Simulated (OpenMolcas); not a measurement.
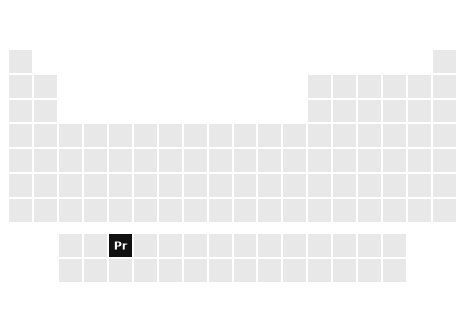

The place of praseodymium in the periodic table.

## Multiconfigurational calculation for Pr³⁺ complex (part 1 of 2)

- system: Pr³⁺ with 6 ligands (Br; octahedron, 2.881 Å), embedded in CsCaBr3 by model potentials and point charges, whose field is part of the energies.
- method: state-averaged RASSCF, active space 2 electrons in the shells 4f 5d; RAS3 5d with at most 1 electron, basis ANO-RCC-VDZP on the metal and ANO-RCC-VDZP on the ligands, DKH2 scalar Hamiltonian, spin-orbit coupling by RASSI with atomic mean-field integrals (OpenMolcas)

**The input**
```
&GATEWAY
Basis set
Pr.ANO-RCC-VDZP.
Pr1 0.0 0.0 0.0 Angstrom
End of basis
Basis set
Br.ANO-RCC-VDZP.
L1 2.881000 0.000000 0.000000 Angstrom
L2 0.000000 2.881000 0.000000 Angstrom
L3 0.000000 0.000000 2.881000 Angstrom
End of basis
Basis set
Ca.EMB-AIMP.Sanchez-Sanz.10s7p.1s1p.ECP.CsCaBr3.
PseudoCharge
* 3 symmetry-unique lattice sites within 7.6 angstrom
End of basis
Basis set
Cs.EMB-AIMP.Sanchez-Sanz.0s.0s.ECP.CsCaBr3.
PseudoCharge
* 4 symmetry-unique lattice sites within 7.6 angstrom
End of basis
Basis set
Br.EMB-AIMP.Sanchez-Sanz.0s.0s.ECP.CsCaBr3.
PseudoCharge
* 12 symmetry-unique lattice sites within 7.6 angstrom
End of basis
Symmetry
XYZ
AngMom=0.0 0.0 0.0
AMFI
RICD
XField
1570 Angstrom 0
* Evjen-weighted lattice charges
&SEWARD
&RASSCF
FileOrb=start.orb
Symmetry=1
Spin=3
nActEl=2 0 1
Inactive=69 66
Ras2=0 7
Ras3=5 0
CIRoot=21 21 1
SDav=21
CIMx=300
Iter=150 100
PrWF=0.3
OrbListing=Nothing
MaxOrb=1
LevShft=1.0
>>> COPY $Project.JobIph JOB001
&RASSCF
FileOrb=start.orb
Symmetry=1
Spin=1
nActEl=2 0 1
Inactive=69 66
Ras2=0 7
Ras3=5 0
CIRoot=28 28 1
SDav=28
CIMx=300
Iter=150 100
PrWF=0.3
OrbListing=Nothing
MaxOrb=0
LevShft=1.0
>>> COPY $Project.JobIph JOB002
&RASSCF
FileOrb=start.orb
Symmetry=2
Spin=3
nActEl=2 0 1
Inactive=69 66
Ras2=0 7
Ras3=5 0
CIRoot=35 35 1
SDav=35
CIMx=300
Iter=150 100
PrWF=0.3
OrbListing=Nothing
MaxOrb=0
LevShft=1.0
>>> COPY $Project.JobIph JOB003
&RASSCF
FileOrb=start.orb
Symmetry=2
Spin=1
nActEl=2 0 1
Inactive=69 66
Ras2=0 7
Ras3=5 0
CIRoot=35 35 1
SDav=35
CIMx=300
Iter=150 100
PrWF=0.3
OrbListing=Nothing
MaxOrb=0
LevShft=1.0
>>> COPY $Project.JobIph JOB004
&RASSI
NrOfJobIphs=4 21 28 35 35
1 2 3 4 5 6 7 8 9 10 11 12 13 14 15 16 17 18 19 20 21
1 2 3 4 5 6 7 8 9 10 11 12 13 14 15 16 17 18 19 20 21 22 23 24 25 26 27
28
1 2 3 4 5 6 7 8 9 10 11 12 13 14 15 16 17 18 19 20 21 22 23 24 25 26 27
28 29 30 31 32 33 34 35
1 2 3 4 5 6 7 8 9 10 11 12 13 14 15 16 17 18 19 20 21 22 23 24 25 26 27
28 29 30 31 32 33 34 35
IphNames
JOB001
JOB002
JOB003
JOB004
EJob
SpinOrbit
DIPRint=1.0
SOCoupling=1000.0
Subsets=2
Property=9
'ANGMOM' 1 'ANGMOM' 2 'ANGMOM' 3 'MLTPL  1' 1 'MLTPL  1' 2 'MLTPL  1' 3
'AMFI' 1 'AMFI' 2 'AMFI' 3
SOProperty=3
'ANGMOM' 1 'ANGMOM' 2 'ANGMOM' 3
```

The file start.orb holds starting orbitals from an earlier step. A driver script formed the levels outside the program, from RASSI's spin-orbit matrix and the active-space energies, averaged over the components of each term or state.

Hardware: 1 thread of AMD EPYC (Zen 3), 176 GiB of memory available, shared host.

Run as:
```bash
OMP_NUM_THREADS=1 MOLCAS_MEM=3686 MOLCAS_PROJECT=a pymolcas a.inp > a.log  # once for each step of the input, in one work folder
```

**Output (extracts)**
```
--- SEWARD ---
Basis set label: PR.ANO-RCC...7S6P4D2F1G.

      Electronic valence basis set:
      ------------------
      Associated Effective Charge  59.000000 au
      Associated Actual Charge     59.000000 au
      Nuclear Model: Point charge

      Shell  nPrim  nBasis  Cartesian Spherical Contaminant
         s      25       7        X
         p      22       6        X
         d      15       4                 X
         f      11       2                 X
         g       4       1                 X
                  Relativistic Douglas-Kroll-Hess integrals:
                    - DKH order of Hamiltonian: 2
                    - DKH order of Properties : 0
                  Atomic mean-field integrals
--- RASSCF ---
Wave function specifications:
      -----------------------------

      Number of closed shell electrons         270
      Number of electrons in active shells       2
      Max number of holes in RAS1 space          0
      Max nr of electrons in RAS3 space          1
      Number of inactive orbitals              135
      Number of active orbitals                 12
      Number of secondary orbitals             107
      Spin quantum number                      1.0
      State symmetry                             1
Orbital specifications:
      -----------------------

      Symmetry species                           1   2
                                                ag  au
      Frozen orbitals                            0   0
      Inactive orbitals                         69  66
      Active orbitals                            5   7
      RAS1 orbitals                              0   0
      RAS2 orbitals                              0   7
      RAS3 orbitals                              5   0
      Secondary orbitals                        55  52
      Deleted orbitals                           0   0
      Number of basis functions                129 125
      Number of CSFs                            21
      Number of root(s) required                21
      Iter CI   SX   CI       RASSCF       Energy    max ROT     max BLB   max BLB  Level Ln srch  Step   QN
          iter iter root      energy       change     param      element    value   shift minimum  type update
 Nr of preliminary CI iterations:   1
 ###############################################################################
 ###############################################################################
 ###                                                                         ###
 ###                                                                         ###
 ###    WARNING: Problems in orbital optimization.                           ###
 ###                                                                         ###
 ###                                                                         ###
 ###############################################################################
 ###############################################################################
  Warning: In symmetry  1, orbital p=  70 has diagonal density matrix element D(p,p) close to zero. D(p,p)=  0.000000E+00
  Warning: In symmetry  1, orbital p=  71 has diagonal density matrix element D(p,p) close to zero. D(p,p)=  0.000000E+00
        ...
  Warning: In symmetry  1, orbital p=  72 has diagonal density matrix element D(p,p) close to zero. D(p,p)=  0.000000E+00
  Warning: In symmetry  1, orbital p=  73 has diagonal density matrix element D(p,p) close to zero. D(p,p)=  0.000000E+00
  Warning: In symmetry  1, orbital p=  74 has diagonal density matrix element D(p,p) close to zero. D(p,p)=  0.000000E+00
       18   1    7    0  -857.36441104   -3.50E-09  -8.38E-06   12  87 1 -2.73E-05   1.00   0.56    QN   YES
      Convergence after 18 iterations
       19   1    7    0  -857.36441105   -7.65E-09  -8.38E-06   55  72 1  8.74E-06   1.00   0.56    QN   YES
      Natural orbitals and occupation numbers for root  1
      sym 1:   0.000000   0.000000   0.000000   0.000000   0.000000
      sym 2:   0.631156   0.631156   0.048207   0.048207   0.320637   0.000000   0.320637
      Natural orbitals and occupation numbers for root  2
      sym 1:   0.000000   0.000000   0.000000   0.000000   0.000000
      sym 2:  -0.000000   0.408699   0.578416   0.012885   0.578416   0.408699   0.012885
      Natural orbitals and occupation numbers for root  3
      sym 1:   0.000000   0.000000   0.000000   0.000000   0.000000
      sym 2:   0.013945   0.404912   0.581143  -0.000000   0.581143   0.013945   0.404912
::    RASSCF root number  1 Total energy: -24857.39233671
::    RASSCF root number  2 Total energy: -24857.39233671
::    RASSCF root number  3 Total energy: -24857.39233671
::    RASSCF root number  4 Total energy: -24857.39113405
::    RASSCF root number  5 Total energy: -24857.39113405
::    RASSCF root number  6 Total energy: -24857.39113405
::    RASSCF root number  7 Total energy: -24857.39071657
::    RASSCF root number  8 Total energy: -24857.39071657
::    RASSCF root number  9 Total energy: -24857.39041621
::    RASSCF root number 10 Total energy: -24857.39041621
::    RASSCF root number 11 Total energy: -24857.39041621
::    RASSCF root number 12 Total energy: -24857.36497098
::    RASSCF root number 13 Total energy: -24857.36497098
::    RASSCF root number 14 Total energy: -24857.36497098
::    RASSCF root number 15 Total energy: -24857.36409163
::    RASSCF root number 16 Total energy: -24857.36409163
::    RASSCF root number 17 Total energy: -24857.36409163
::    RASSCF root number 18 Total energy: -24857.36350413
::    RASSCF root number 19 Total energy: -24857.26628197
::    RASSCF root number 20 Total energy: -24857.26628197
::    RASSCF root number 21 Total energy: -24857.26628197
--- RASSCF ---
Wave function specifications:
      -----------------------------

      Number of closed shell electrons         270
      Number of electrons in active shells       2
      Max number of holes in RAS1 space          0
      Max nr of electrons in RAS3 space          1
      Number of inactive orbitals              135
      Number of active orbitals                 12
      Number of secondary orbitals             107
      Spin quantum number                      0.0
      State symmetry                             1
Orbital specifications:
      -----------------------

      Symmetry species                           1   2
                                                ag  au
      Frozen orbitals                            0   0
      Inactive orbitals                         69  66
      Active orbitals                            5   7
      RAS1 orbitals                              0   0
      RAS2 orbitals                              0   7
      RAS3 orbitals                              5   0
      Secondary orbitals                        55  52
      Deleted orbitals                           0   0
      Number of basis functions                129 125
      Number of CSFs                            28
      Number of root(s) required                28
      Iter CI   SX   CI       RASSCF       Energy    max ROT     max BLB   max BLB  Level Ln srch  Step   QN
          iter iter root      energy       change     param      element    value   shift minimum  type update
 Nr of preliminary CI iterations:   1
 ###############################################################################
 ###############################################################################
 ###                                                                         ###
 ###                                                                         ###
 ###    WARNING: Problems in orbital optimization.                           ###
 ###                                                                         ###
 ###                                                                         ###
 ###############################################################################
 ###############################################################################
  Warning: In symmetry  1, orbital p=  70 has diagonal density matrix element D(p,p) close to zero. D(p,p)=  0.000000E+00
  Warning: In symmetry  1, orbital p=  71 has diagonal density matrix element D(p,p) close to zero. D(p,p)=  0.000000E+00
        ...
  Warning: In symmetry  1, orbital p=  72 has diagonal density matrix element D(p,p) close to zero. D(p,p)=  0.000000E+00
  Warning: In symmetry  1, orbital p=  73 has diagonal density matrix element D(p,p) close to zero. D(p,p)=  0.000000E+00
  Warning: In symmetry  1, orbital p=  74 has diagonal density matrix element D(p,p) close to zero. D(p,p)=  0.000000E+00
       10   1    5    0  -857.30207226   -3.98E-09  -4.58E-05   64  71 1  9.66E-06   1.00   2.50    LS   YES
      Convergence after 10 iterations
       11   1    5    0  -857.30207225    4.90E-09  -4.58E-05   52  86 2  1.60E-05   1.00   2.50    LS   YES
      Natural orbitals and occupation numbers for root  1
      sym 1:   0.000000   0.000000   0.000000   0.000000   0.000000
      sym 2:   0.081574   0.170081   1.056027   0.451006   0.195830   0.045481   0.000000
      Natural orbitals and occupation numbers for root  2
      sym 1:   0.000000   0.000000   0.000000   0.000000   0.000000
      sym 2:   0.939107   0.033069   0.074155   0.685069   0.115684   0.152915   0.000000
      Natural orbitals and occupation numbers for root  3
      sym 1:   0.000000   0.000000   0.000000   0.000000   0.000000
      sym 2:  -0.000000   0.264142   0.264142   0.471616   0.264242   0.264242   0.471616
::    RASSCF root number  1 Total energy: -24857.36098658
::    RASSCF root number  2 Total energy: -24857.36098658
::    RASSCF root number  3 Total energy: -24857.36059029
::    RASSCF root number  4 Total energy: -24857.36059029
::    RASSCF root number  5 Total energy: -24857.36059029
::    RASSCF root number  6 Total energy: -24857.36005966
::    RASSCF root number  7 Total energy: -24857.35973074
::    RASSCF root number  8 Total energy: -24857.35973074
::    RASSCF root number  9 Total energy: -24857.35973074
::    RASSCF root number 10 Total energy: -24857.29820427
::    RASSCF root number 11 Total energy: -24857.29820427
::    RASSCF root number 12 Total energy: -24857.29820427
::    RASSCF root number 13 Total energy: -24857.29648448
::    RASSCF root number 14 Total energy: -24857.29648448
::    RASSCF root number 15 Total energy: -24857.27889527
::    RASSCF root number 16 Total energy: -24857.27863986
::    RASSCF root number 17 Total energy: -24857.27863986
::    RASSCF root number 18 Total energy: -24857.27863986
::    RASSCF root number 19 Total energy: -24857.27831855
::    RASSCF root number 20 Total energy: -24857.27831855
::    RASSCF root number 21 Total energy: -24857.27831855
::    RASSCF root number 22 Total energy: -24857.27740055
::    RASSCF root number 23 Total energy: -24857.27679670
::    RASSCF root number 24 Total energy: -24857.27679670
::    RASSCF root number 25 Total energy: -24857.27679670
::    RASSCF root number 26 Total energy: -24857.27660173
::    RASSCF root number 27 Total energy: -24857.27660173
::    RASSCF root number 28 Total energy: -24857.11668075
--- RASSCF ---
Wave function specifications:
      -----------------------------

      Number of closed shell electrons         270
      Number of electrons in active shells       2
      Max number of holes in RAS1 space          0
      Max nr of electrons in RAS3 space          1
      Number of inactive orbitals              135
      Number of active orbitals                 12
      Number of secondary orbitals             107
      Spin quantum number                      1.0
      State symmetry                             2
Orbital specifications:
      -----------------------

      Symmetry species                           1   2
                                                ag  au
      Frozen orbitals                            0   0
      Inactive orbitals                         69  66
      Active orbitals                            5   7
      RAS1 orbitals                              0   0
      RAS2 orbitals                              0   7
      RAS3 orbitals                              5   0
      Secondary orbitals                        55  52
      Deleted orbitals                           0   0
      Number of basis functions                129 125
      Number of CSFs                            35
      Number of root(s) required                35
      Iter CI   SX   CI       RASSCF       Energy    max ROT     max BLB   max BLB  Level Ln srch  Step   QN
          iter iter root      energy       change     param      element    value   shift minimum  type update
 Nr of preliminary CI iterations:   1
      Total energies have been shifted. Add               -24000.00 au
        1   1   10    0  -857.05344369    0.00E+00   6.61E-02   52  86 2 -1.92E-01*  0.80   0.00    SX    NO
        2   1    9    0  -857.13830508   -8.49E-02* -3.36E-02   27  84 2 -3.28E-02*  0.79   0.00    SX    NO
        3   1    9    0  -857.14263435   -4.33E-03* -1.72E-02   74  96 1  4.71E-03*  0.79   0.00    SX    NO
        4   1    8    0  -857.14355737   -9.23E-04* -9.11E-03   66  70 2  3.00E-03*  0.79   0.00    SX    NO
        5   1    8    0  -857.14383157   -2.74E-04* -1.16E-02   66  70 2  2.19E-03*  0.79   2.35    LS   YES
        6   1    7    0  -857.14396584   -1.34E-04* -1.09E-03   66  70 2  1.15E-03*  0.79   1.06    QN   YES
        7   1    7    0  -857.14398601   -2.02E-05* -1.61E-03   58  70 2  7.72E-04*  0.79   2.50    LS   YES
        8   1    7    0  -857.14399835   -1.23E-05* -1.33E-03   39  88 1  9.82E-04*  0.79   1.08    QN   YES
        9   1    7    0  -857.14400281   -4.46E-06* -6.97E-04   39  88 1  2.22E-04*  0.79   1.36    QN   YES
       10   1    6    0  -857.14400371   -9.03E-07* -3.22E-04   64  71 1  9.61E-05   0.79   1.46    LS   YES
       11   1    6    0  -857.14400375   -3.88E-08* -1.96E-04   39  88 1 -1.43E-04*  0.79   0.65    QN   YES
       12   1    6    0  -857.14400391   -1.53E-07* -1.34E-04   39  88 1 -5.76E-05   0.79   1.69    LS   YES
       13   1    5    0  -857.14400394   -3.05E-08* -5.08E-05   64  71 1  4.12E-05   0.79   1.04    QN   YES
       14   1    5    0  -857.14400396   -2.15E-08*  2.47E-05   61  71 2  1.90E-05   0.79   1.68    QN   YES
       15   1    5    0  -857.14400396   -6.70E-09  -1.14E-05   61  71 2  8.22E-06   0.79   1.16    QN   YES
      Convergence after 15 iterations
       16   1    5    0  -857.14400396   -1.02E-10  -1.14E-05   63  74 1 -5.72E-06   0.79   1.16    QN   YES
      Natural orbitals and occupation numbers for root  1
      sym 1:   0.333333   0.333333  -0.000000   0.333333   0.000000
      sym 2:  -0.000000   0.333333   0.333333   0.000000   0.333333   0.000000   0.000000
      Natural orbitals and occupation numbers for root  2
      sym 1:   0.003981   0.457360   0.000315   0.535804   0.002540
      sym 2:   0.535804   0.002540  -0.000000   0.000000   0.000315   0.457360   0.003981
      Natural orbitals and occupation numbers for root  3
      sym 1:   0.447310   0.544123   0.000350   0.005712   0.002505
      sym 2:   0.544123   0.000350  -0.000000  -0.000000   0.005712   0.002505   0.447310
::    RASSCF root number  1 Total energy: -24857.18834898
::    RASSCF root number  2 Total energy: -24857.18732348
::    RASSCF root number  3 Total energy: -24857.18732348
::    RASSCF root number  4 Total energy: -24857.18732348
::    RASSCF root number  5 Total energy: -24857.18653018
::    RASSCF root number  6 Total energy: -24857.18653018
::    RASSCF root number  7 Total energy: -24857.18653018
::    RASSCF root number  8 Total energy: -24857.17988258
::    RASSCF root number  9 Total energy: -24857.17985514
::    RASSCF root number 10 Total energy: -24857.17985514
::    RASSCF root number 11 Total energy: -24857.17928402
::    RASSCF root number 12 Total energy: -24857.17928402
::    RASSCF root number 13 Total energy: -24857.17928402
::    RASSCF root number 14 Total energy: -24857.17169728
::    RASSCF root number 15 Total energy: -24857.17169728
::    RASSCF root number 16 Total energy: -24857.17169728
::    RASSCF root number 17 Total energy: -24857.17152763
::    RASSCF root number 18 Total energy: -24857.17152763
::    RASSCF root number 19 Total energy: -24857.16599453
::    RASSCF root number 20 Total energy: -24857.16599453
::    RASSCF root number 21 Total energy: -24857.16599453
::    RASSCF root number 22 Total energy: -24857.10267501
::    RASSCF root number 23 Total energy: -24857.10267501
::    RASSCF root number 24 Total energy: -24857.10267501
::    RASSCF root number 25 Total energy: -24857.09699003
::    RASSCF root number 26 Total energy: -24857.09699003
::    RASSCF root number 27 Total energy: -24857.09699003
::    RASSCF root number 28 Total energy: -24857.09188161
::    RASSCF root number 29 Total energy: -24857.09188161
::    RASSCF root number 30 Total energy: -24857.09047016
```

(Continued in part 2.) Outcome of the run: converged.

The OpenMolcas run behind this (15 atoms in its input) took 8.9 min of wall time on one thread of AMD EPYC 7R43 (Zen 3). The machine was shared, so the time is rough.
